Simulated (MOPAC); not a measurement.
# Ts check calculation of C₃H₆Cl₃InO (part 2 of 4)

Continued. System: C₃H₆Cl₃InO (In(OCMe2)Cl3). Method: PM6-D3, closed shell, dispersion D3 (MOPAC 23.2.5). The geometry was optimised with PM6-D3.

Geometry of the input (Å):
```
In -0.0001  0.0007  0.0019
O  2.2140  -0.0007  0.0068
C  3.0533  0.9134  -0.0020
C  4.4855  0.5161  0.0040
C  2.6972  2.3468  -0.0190
H  5.0157  0.8774  -0.8938
H  5.0234  0.9241  0.8766
H  4.6141  -0.5829  0.0316
H  2.0635  2.6323  0.8467
H  2.0780  2.6144  -0.9009
H  3.5586  3.0299  -0.0191
Cl -0.2886  -1.1460  -2.0220
Cl -0.5028  2.3046  -0.0471
Cl -0.2957  -1.0604  2.0710
```

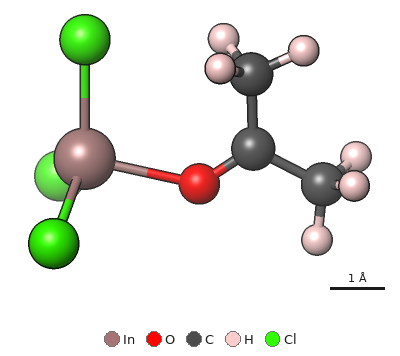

The input geometry (ball-and-stick view, seen at a tilt). Sticks mark near contacts.

What the program printed, continued:
```
           1   -0.0238    0.0357    0.0056    0.0010   -0.0494    0.0000    0.0001    0.0318
           2    0.0101   -0.0511   -0.0071    0.0008   -0.0360   -0.0002   -0.0053    0.0010
           3   -0.0003    0.0070   -0.0446   -0.0036   -0.0002   -0.0211    0.0000    0.0000
           4   -0.0241    0.0354    0.0056    0.0009   -0.0471   -0.0004   -0.0038   -0.0566
           5   -0.0576   -0.0310   -0.0052   -0.0012    0.0763    0.0018    0.0675    0.0169
           6    0.0001    0.0129   -0.0867    0.0098   -0.0000    0.1935   -0.0005   -0.0002
           7   -0.0159    0.0042    0.0014    0.0006   -0.0284   -0.0002    0.0368   -0.0663
           8   -0.0655    0.0003   -0.0004   -0.0008    0.0550    0.0003    0.0274    0.0264
           9    0.0007    0.0034   -0.0226    0.0087   -0.0002    0.0506   -0.0000   -0.0006
          10   -0.0188    0.0183    0.0031    0.0008   -0.0383    0.0000    0.0141   -0.0977
          11   -0.0739    0.0521    0.0073   -0.0005    0.0105   -0.0007   -0.0602   -0.0691
          12    0.0009   -0.0081    0.0519   -0.0163   -0.0017   -0.0788    0.0004    0.0006
          13   -0.0154   -0.0434   -0.0050   -0.0009    0.0314   -0.0001    0.0973   -0.0519
          14   -0.0645   -0.0128   -0.0020   -0.0010    0.0697   -0.0003    0.0424    0.0258
          15    0.0011    0.0027   -0.0156    0.0193   -0.0000   -0.0033    0.0003   -0.0006
          16   -0.0168   -0.0040    0.0554   -0.0962   -0.0381   -0.0507    0.0377   -0.0671
          17   -0.0791    0.0687    0.0247   -0.2365   -0.0320    0.1080   -0.0958   -0.1167
          18    0.0001   -0.0151    0.0902   -0.1709   -0.0182   -0.0644    0.0006    0.0002
          19   -0.0160    0.0123   -0.0519    0.0963   -0.0173    0.0491    0.0398   -0.0658
          20   -0.0766    0.0774   -0.0034    0.2267    0.0182   -0.1058   -0.0967   -0.1186
          21    0.0003   -0.0159    0.0913   -0.1838   -0.0193   -0.0592    0.0011    0.0032
          22   -0.0269    0.0609    0.0078    0.0022   -0.0735    0.0017   -0.0581   -0.1891
          23   -0.0750    0.0575    0.0077    0.0062    0.0076   -0.0037   -0.0693   -0.0833
          24    0.0023   -0.0044    0.0426    0.2437    0.0268   -0.2091    0.0002   -0.0002
          25   -0.0165   -0.0574    0.0383    0.0038    0.0445    0.0024    0.0935   -0.0491
          26   -0.0656   -0.0317   -0.0020   -0.0074    0.0937    0.0312    0.0615    0.0372
          27    0.0006   -0.0006    0.0173    0.0249    0.0011   -0.0113   -0.0079   -0.0004
          28   -0.0166   -0.0469   -0.0513   -0.0063    0.0441   -0.0024    0.0945   -0.0480
          29   -0.0650   -0.0308   -0.0064    0.0042    0.0935   -0.0322    0.0620    0.0373
          30    0.0019   -0.0012    0.0166    0.0247   -0.0011   -0.0108    0.0073   -0.0017
          31   -0.0158   -0.0667   -0.0078   -0.0017    0.0613    0.0001    0.1240   -0.0422
          32   -0.0643    0.0169    0.0015   -0.0000    0.0315   -0.0005    0.0076    0.0147
          33    0.0014    0.0073   -0.0589    0.0170    0.0002   -0.0324    0.0017    0.0003
          34    0.0867   -0.0550    0.0186   -0.0024    0.0361   -0.0148   -0.0056    0.0009
          35    0.0361    0.1218   -0.0774   -0.0045    0.0123   -0.0194    0.0026    0.0018
          36   -0.0308   -0.0789   -0.0052   -0.0002   -0.0402   -0.0098   -0.0045    0.0038
          37   -0.0644   -0.0194   -0.0039   -0.0022    0.1205   -0.0002   -0.0469    0.0071
          38    0.0001   -0.0611   -0.0043    0.0002    0.0020    0.0007   -0.0185   -0.0022
          39    0.0006   -0.0216    0.1717    0.0044    0.0024    0.0247   -0.0000    0.0001
          40    0.0857   -0.0481   -0.0341    0.0008    0.0364    0.0151   -0.0055    0.0009
          41    0.0385    0.1012    0.1050    0.0036    0.0164    0.0187    0.0029    0.0017
          42    0.0299    0.0735    0.0089   -0.0023    0.0392   -0.0110    0.0042   -0.0039

   Root No.      17        18        19        20        21        22        23        24

                 6 A"      6 A'      7 A'      8 A'      7 A"      8 A"      9 A'      9 A"

                 295.3     388.0     423.2     437.8     451.2     486.5     574.2     902.2

           1   -0.0000    0.0275    0.0061    0.0062   -0.0002   -0.0000   -0.0102   -0.0000
           2   -0.0000   -0.0066    0.0055   -0.0818    0.0040    0.0000    0.0010    0.0000
           3    0.0000    0.0001   -0.0001    0.0019    0.1728    0.0011   -0.0000    0.0002
           4    0.0001    0.0174   -0.0317   -0.0136   -0.0002    0.0003    0.1220    0.0001
           5   -0.0002    0.0087   -0.0413   -0.0229   -0.0003   -0.0000   -0.0940    0.0001
           6    0.0030    0.0000   -0.0000   -0.0001   -0.0009   -0.0452    0.0013   -0.0007
           7   -0.0001    0.0218   -0.0519   -0.0276   -0.0003    0.0003   -0.0186    0.0002
           8   -0.0001    0.0127   -0.0243   -0.0104   -0.0004    0.0015    0.0550   -0.0000
           9   -0.0037   -0.0002    0.0011    0.0008   -0.0228    0.1145   -0.0005    0.0014
          10    0.0001    0.0130   -0.0381   -0.0200   -0.0003    0.0002   -0.0336   -0.0003
          11    0.0003   -0.0168    0.0457    0.0227    0.0003   -0.0005   -0.0153    0.0002
          12    0.0007    0.0002   -0.0005   -0.0002    0.0066   -0.0058    0.0001    0.0382
          13   -0.0000   -0.0173    0.0690    0.0482    0.0001   -0.0006   -0.0031    0.0002
          14   -0.0003   -0.0014    0.0064    0.0049    0.0001   -0.0003    0.0757   -0.0004
          15   -0.0192    0.0000    0.0001    0.0001    0.0066   -0.0111   -0.0009   -0.0412
          16   -0.0012    0.0252   -0.0661   -0.0354    0.0260   -0.1293    0.0052   -0.1768
          17   -0.0093   -0.0318    0.0877    0.0463   -0.0108    0.0467   -0.0968    0.0605
          18   -0.0040    0.0007   -0.0022   -0.0009    0.0179   -0.0698   -0.0029   -0.0590
          19    0.0012    0.0253   -0.0650   -0.0343   -0.0261    0.1275    0.0087    0.1715
          20    0.0098   -0.0325    0.0891    0.0469    0.0118   -0.0487   -0.0982   -0.0590
          21   -0.0045    0.0006   -0.0022   -0.0017    0.0175   -0.0682    0.0055   -0.0572
          22    0.0003   -0.0145    0.0437    0.0228   -0.0003    0.0018   -0.1723    0.0035
          23    0.0007   -0.0218    0.0582    0.0301    0.0006   -0.0024   -0.0396   -0.0017
          24    0.0140   -0.0002   -0.0002   -0.0002    0.0187   -0.0938   -0.0004   -0.0672
          25   -0.2534   -0.0316    0.0994    0.0526    0.0023   -0.0280    0.0221    0.0428
          26   -0.0464   -0.0177    0.0824    0.0522   -0.0183    0.1389    0.1183   -0.1787
          27   -0.1881   -0.0020   -0.0050   -0.0108    0.0125   -0.0830   -0.0002    0.0660
          28    0.2567   -0.0319    0.0992    0.0520   -0.0016    0.0268    0.0218   -0.0438
          29    0.0429   -0.0171    0.0790    0.0498    0.0195   -0.1436    0.1174    0.1807
          30   -0.1850    0.0025    0.0030    0.0095    0.0120   -0.0797   -0.0022    0.0616
          31   -0.0023   -0.0440    0.1512    0.0937    0.0006   -0.0014    0.0447   -0.0004
          32    0.0026    0.0322   -0.0916   -0.0507   -0.0004    0.0007    0.0229    0.0004
          33    0.2918   -0.0005    0.0002   -0.0003    0.0158   -0.0880   -0.0006    0.0733
          34   -0.0002   -0.0253   -0.0010    0.0126   -0.0402    0.0001    0.0001    0.0000
          35   -0.0001   -0.1049   -0.0046    0.0477   -0.1585   -0.0006   -0.0003    0.0000
          36    0.0001   -0.1822   -0.0078    0.0848   -0.2772   -0.0013   -0.0002   -0.0000
          37   -0.0001   -0.0496   -0.0040   -0.0442    0.0001    0.0001   -0.0016    0.0000
          38    0.0002    0.2242   -0.0086    0.1723   -0.0007   -0.0000    0.0000   -0.0000
          39    0.0076   -0.0048    0.0001   -0.0037    0.0009    0.0001   -0.0000   -0.0002
          40    0.0000   -0.0260   -0.0010    0.0130    0.0410   -0.0001    0.0001   -0.0000
          41    0.0001   -0.0973   -0.0043    0.0444    0.1461    0.0005   -0.0003   -0.0000
          42    0.0001    0.1865    0.0081   -0.0874   -0.2823   -0.0013    0.0002   -0.0000

   Root No.      25        26        27        28        29        30        31        32

                10 A'     11 A'     12 A'     10 A"     13 A'     14 A'     11 A"     12 A"

                 947.0     979.1    1061.9    1092.8    1188.1    1193.2    1207.5    1208.1

           1    0.0010   -0.0003    0.0011   -0.0000   -0.0002    0.0002    0.0000    0.0000
           2   -0.0002    0.0001   -0.0000    0.0000    0.0002   -0.0004   -0.0000   -0.0000
           3    0.0000   -0.0000    0.0000    0.0002   -0.0000    0.0000    0.0000    0.0001
           4   -0.0305    0.0067   -0.0458    0.0005    0.0020    0.0028   -0.0000   -0.0000
           5   -0.0162   -0.0094   -0.0389    0.0002   -0.0009    0.0048    0.0000   -0.0000
           6    0.0001    0.0001    0.0003   -0.0102   -0.0000   -0.0001    0.0003   -0.0011
           7   -0.0197    0.0058   -0.0152   -0.0000    0.0037    0.0018   -0.0000   -0.0004
           8   -0.0188   -0.0066   -0.0121    0.0010    0.0024   -0.0073   -0.0000    0.0001
           9    0.0005    0.0000    0.0008    0.0774    0.0000    0.0001    0.0009    0.0009
          10    0.0760   -0.0203    0.0372   -0.0006   -0.0157   -0.0112    0.0002    0.0009
          11   -0.0392   -0.0474    0.0263   -0.0006   -0.0268   -0.0121    0.0006   -0.0007
          12    0.0005    0.0003   -0.0005   -0.0456    0.0002    0.0003   -0.0000   -0.0403
          13   -0.0556    0.0211    0.0311   -0.0000    0.0115   -0.0346    0.0003   -0.0001
          14    0.0567    0.0431    0.0446   -0.0010   -0.0073    0.0091   -0.0001    0.0002
          15   -0.0010   -0.0002   -0.0009   -0.0430   -0.0002   -0.0005   -0.0387   -0.0025
          16    0.0466   -0.1080    0.1256    0.1690    0.1246    0.0691    0.0138   -0.0681
          17    0.0064    0.1075   -0.0678   -0.0565    0.1846    0.0837   -0.0221    0.2288
          18    0.0045   -0.0006    0.0225    0.0506    0.1590    0.0820   -0.0023    0.0275
          19    0.0451   -0.1159    0.1275   -0.1674    0.1244    0.0684   -0.0179    0.0603
          20    0.0064    0.1104   -0.0694    0.0572    0.1703    0.0791    0.0152   -0.2318
          21   -0.0045   -0.0020   -0.0205    0.0491   -0.1684   -0.0869    0.0027    0.0471
          22    0.1836    0.2169   -0.1250   -0.0014   -0.1017   -0.0468    0.0019    0.0003
          23   -0.0150   -0.0022   -0.0029    0.0016   -0.0264   -0.0129    0.0000    0.0105
          24    0.0004    0.0009   -0.0007    0.0531    0.0066    0.0008   -0.0222    0.4098
          25    0.0054   -0.0243   -0.0213    0.0305   -0.0932    0.2210    0.1736    0.0139
          26    0.1885   -0.0634   -0.0794   -0.1677    0.0416   -0.0461    0.1724    0.0103
          27   -0.0133    0.0058    0.0085    0.0513   -0.0865    0.1890    0.0468    0.0049
          28    0.0051   -0.0239   -0.0224   -0.0305   -0.0987    0.2223   -0.1747   -0.0109
          29    0.1881   -0.0637   -0.0741    0.1713    0.0389   -0.0518   -0.1736   -0.0134
          30    0.0097   -0.0051   -0.0057    0.0476    0.0851   -0.1839    0.0470    0.0017
          31    0.0720   -0.1076   -0.1189    0.0010    0.0175   -0.0220   -0.0024   -0.0006
          32   -0.0925    0.1846    0.2116   -0.0021   -0.0228    0.0104    0.0032    0.0009
          33    0.0013   -0.0025   -0.0020    0.0426    0.0049    0.0014    0.3872    0.0251
          34    0.0000    0.0000    0.0000    0.0000    0.0001   -0.0001    0.0000    0.0000
          35    0.0001   -0.0001    0.0000   -0.0000   -0.0001    0.0001   -0.0000   -0.0000
          36    0.0001   -0.0000    0.0001   -0.0002   -0.0000    0.0001   -0.0000   -0.0001
          37    0.0000    0.0001    0.0001    0.0000    0.0006   -0.0013    0.0000   -0.0000
          38    0.0001   -0.0000   -0.0000   -0.0000   -0.0003    0.0004    0.0000    0.0000
          39   -0.0000    0.0000   -0.0000   -0.0002    0.0000   -0.0000   -0.0003   -0.0001
          40    0.0000    0.0000    0.0000   -0.0001    0.0001   -0.0001   -0.0000   -0.0000
          41    0.0001   -0.0001    0.0000    0.0000   -0.0001    0.0001    0.0000    0.0000
          42   -0.0001    0.0000   -0.0001   -0.0002    0.0000   -0.0001   -0.0000   -0.0001

   Root No.      33        34        35        36        37        38        39        40

                15 A'     16 A'     17 A'     18 A'     13 A"     19 A'     14 A"     20 A'

                1303.5    1314.3    1355.4    1676.6    2631.6    2665.3    2667.3    2671.3

           1    0.0000   -0.0002    0.0002   -0.0003    0.0000   -0.0000   -0.0000    0.0000
           2    0.0001   -0.0001   -0.0004   -0.0002    0.0000    0.0000    0.0000   -0.0000
           3   -0.0000    0.0000    0.0000    0.0000    0.0000   -0.0000    0.0000    0.0000
           4    0.0025    0.0013   -0.0130   -0.1237   -0.0000    0.0006    0.0001   -0.0002
           5   -0.0001    0.0018    0.0021   -0.1208   -0.0000    0.0001    0.0000   -0.0001
           6    0.0000   -0.0000   -0.0000    0.0011   -0.0002    0.0000   -0.0002   -0.0000
           7   -0.0090    0.0168    0.1516    0.1921    0.0000    0.0003    0.0002   -0.0018
           8    0.0086   -0.0084   -0.1444    0.2064    0.0000   -0.0022   -0.0004    0.0007
           9   -0.0002    0.0000    0.0019   -0.0020   -0.0020    0.0002   -0.0021   -0.0001
          10   -0.0277   -0.0468   -0.0721   -0.0210   -0.0000   -0.0089   -0.0013   -0.0034
          11    0.0048    0.0142    0.0430   -0.0115    0.0000   -0.0331   -0.0052   -0.0147
          12   -0.0001   -0.0004   -0.0008    0.0000    0.0025    0.0051   -0.0484   -0.0016
          13   -0.0007    0.0010   -0.0384   -0.0151    0.0003    0.0142    0.0045   -0.0331
          14    0.0299   -0.0277    0.1023   -0.0322   -0.0006    0.0035    0.0010   -0.0066
          15   -0.0003    0.0003   -0.0011    0.0003   -0.0516    0.0003   -0.0028   -0.0002
          16    0.1032    0.1041   -0.0591   -0.0519    0.0124    0.0971   -0.2012    0.0248
          17   -0.0662   -0.0853   -0.0066    0.0533    0.0077    0.0496   -0.1297    0.0113
          18    0.0463    0.0438   -0.0342   -0.0343   -0.0179   -0.1619    0.3019   -0.0429
          19    0.1035    0.1053   -0.0573   -0.0541   -0.0122    0.0611    0.2220    0.0423
          20   -0.0704   -0.0909   -0.0064    0.0555   -0.0084    0.0318    0.1555    0.0257
          21   -0.0434   -0.0399    0.0345    0.0329   -0.0168    0.1042    0.3231    0.0669
          22    0.1732    0.1711   -0.1876    0.0623   -0.0001   -0.0540   -0.0065   -0.0223
          23    0.0293    0.0353   -0.0064   -0.0066    0.0006    0.3316    0.0390    0.1397
          24   -0.0000    0.0007    0.0017    0.0011    0.0016   -0.0066   -0.0209   -0.0043
          25   -0.0538    0.0400   -0.0516    0.0316   -0.2571   -0.0404   -0.0250    0.1007
          26   -0.1416    0.1324    0.0385    0.0109    0.1252    0.0242    0.0137   -0.0583
          27    0.0171   -0.0251   -0.0292    0.0491    0.3296    0.0649    0.0373   -0.1588
          28   -0.0528    0.0392   -0.0511    0.0323    0.2523   -0.0414   -0.0016    0.0981
          29   -0.1410    0.1318    0.0387    0.0090   -0.1188    0.0238    0.0019   -0.0550
          30   -0.0153    0.0230    0.0271   -0.0492    0.3375   -0.0691   -0.0052    0.1617
          31    0.1241   -0.1094    0.0889    0.0913    0.0008   -0.0971   -0.0298    0.2118
          32   -0.1354    0.1180   -0.0790   -0.0997    0.0003   -0.0829   -0.0255    0.1824
          33    0.0016   -0.0017    0.0005    0.0018   -0.0222    0.0000    0.0004   -0.0001
          34   -0.0000    0.0001   -0.0001    0.0004    0.0000    0.0000    0.0000   -0.0000
          35   -0.0000    0.0001    0.0001    0.0002    0.0000   -0.0000   -0.0000    0.0000
          36   -0.0000    0.0001    0.0000    0.0005   -0.0000   -0.0000   -0.0000    0.0000
          37    0.0002   -0.0001    0.0004    0.0001    0.0000   -0.0000   -0.0000    0.0000
          38    0.0001   -0.0002    0.0005   -0.0009    0.0000   -0.0000   -0.0000    0.0000
          39    0.0000    0.0000   -0.0000    0.0000   -0.0001    0.0000   -0.0000   -0.0000
          40   -0.0000    0.0001   -0.0001    0.0004   -0.0000    0.0000   -0.0000   -0.0000
          41   -0.0000    0.0000    0.0001    0.0002   -0.0000   -0.0000   -0.0000    0.0000
          42    0.0000   -0.0001   -0.0000   -0.0005   -0.0000    0.0000   -0.0000   -0.0000

   Root No.      41        42

                21 A'     22 A'

                2766.8    2776.7

           1   -0.0000    0.0001
           2    0.0000   -0.0000
           3   -0.0000    0.0000
           4   -0.0000   -0.0017
           5    0.0004   -0.0015
           6   -0.0000    0.0000
           7    0.0039    0.0041
           8   -0.0047    0.0037
           9    0.0001   -0.0000
          10    0.0112    0.0132
          11   -0.0027   -0.0028
          12    0.0000    0.0001
          13   -0.0001   -0.0004
          14   -0.0136    0.0129
          15    0.0001   -0.0001
          16   -0.0741   -0.0837
          17   -0.0503   -0.0559
          18    0.1268    0.1415
          19   -0.0754   -0.0853
          20   -0.0571   -0.0636
          21   -0.1237   -0.1382
          22   -0.0193   -0.0188
          23    0.1523    0.1595
          24   -0.0039   -0.0040
          25   -0.0856    0.0775
          26    0.0375   -0.0335
          27    0.1174   -0.1063
          28   -0.0836    0.0757
          29    0.0350   -0.0313
          30   -0.1195    0.1082
          31    0.1599   -0.1444
          32    0.1265   -0.1162
          33   -0.0000    0.0000
          34    0.0000   -0.0000
          35   -0.0000   -0.0000
          36   -0.0000   -0.0000
          37    0.0000   -0.0000
          38   -0.0000    0.0000
          39    0.0000   -0.0000
          40    0.0000   -0.0000
          41   -0.0000   -0.0000
          42    0.0000    0.0000

           MASS-WEIGHTED COORDINATE ANALYSIS (NORMAL COORDINATES)

   Root No.       1         2         3         4         5         6         7         8

                 1 A"      2 A"      3 ????    4 ????    5 ????    6 ????    7 ????    8 ????

                 -29.2      -5.1      -1.4      -0.3       1.4       5.1       6.5      29.1
```

The MOPAC run behind this (14 atoms in its input) needed 1.6 s (wall time) on one thread of Arm Neoverse N1. Launch command: `mopac c3h6cl3ino.mop`. The host was shared, so the time is rough.
